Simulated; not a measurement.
# Neighbours in NaLuSe₂, shell by shell

NaLuSe₂ (space group P4̄m2, No. 115), a = 4.315 Å and c = 6.851 Å. Cell and atoms were relaxed with PBEsol.

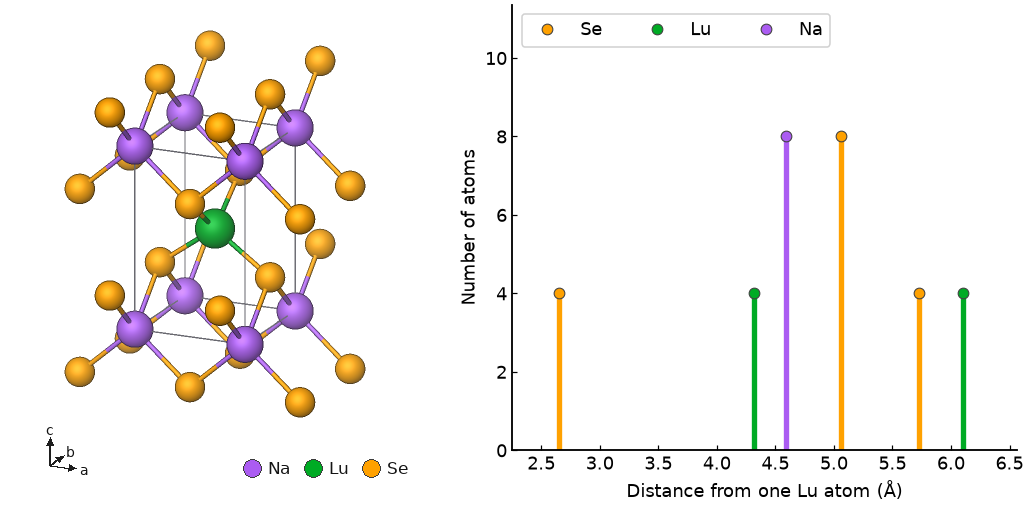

Counting outward from one Lu, the atoms come in shells: 4 Se at 2.65 Å, 4 Lu at 4.31 Å, 8 Na at 4.59 Å and 8 Se at 5.06 Å. These are the distances at which a pair distribution function of the crystal peaks. The nearest other Lu atoms lie 4.31 Å away, 1.63 times as far as the first shell.

| distance (Å) | element | atoms |
| --- | --- | --- |
| 2.652 | Se | 4 |
| 4.315 | Lu | 4 |
| 4.587 | Na | 8 |
| 5.064 | Se | 8 |
| 5.730 | Se | 4 |
| 6.102 | Lu | 4 |

This arrangement was built for the calculation; it isn't taken from a measured crystal.

Measured cost: 28 s on 2 threads of Arm Neoverse V1, shared host (cell relaxation, PBEsol, NaLuSe2, 4 atoms, k-mesh 6×6×4, cutoff 420 eV).
